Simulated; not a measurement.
# Bands of honeycomb ZnSe monolayer along high-symmetry lines

Honeycomb ZnSe monolayer, with a = 4.065 Å in the plane. The bands below were computed with PBE (a plane-wave cutoff of 420 eV and 12 × 12 × 1 k-points). Zero is the top of the valence band.

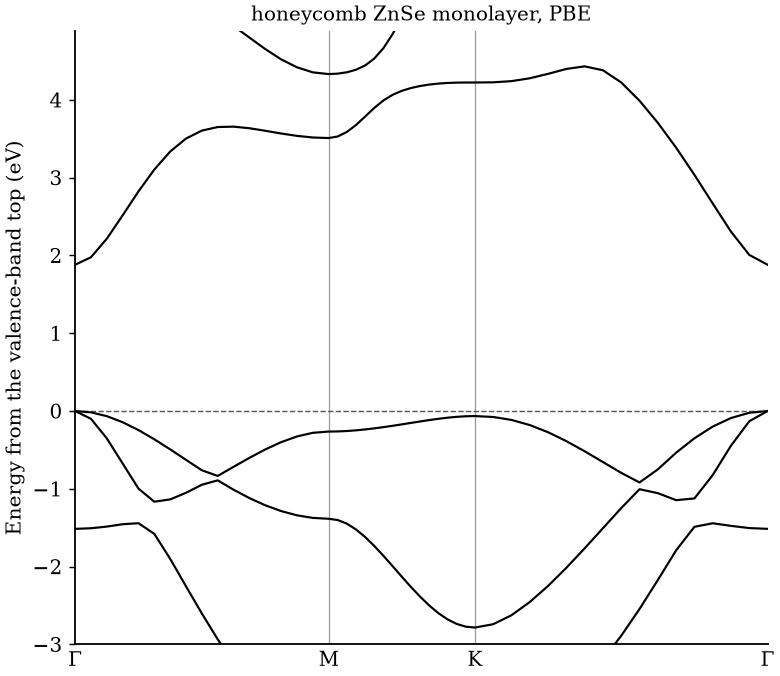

Both band edges lie at Γ on this path. The gap is 1.88 eV and direct on this path, to within 0.01 eV. PBE as a rule gives too small a gap, so the measured one is probably larger. The run leaves out spin–orbit coupling, which splits some of these bands by up to a few tenths of an eV.

| point | highest filled (eV) | lowest empty (eV) | difference (eV) |
| --- | --- | --- | --- |
| Γ | 0.00 | 1.88 | 1.88 |
| M | −0.26 | 3.51 | 3.77 |
| K | −0.06 | 4.22 | 4.29 |

The run (SCF, bands and DOS, PBE-D3(BJ), ZnSe, 2 atoms, k-mesh 12×12×1, cutoff 420 eV) took 10 s on 2 threads of Arm Neoverse V2, shared host.
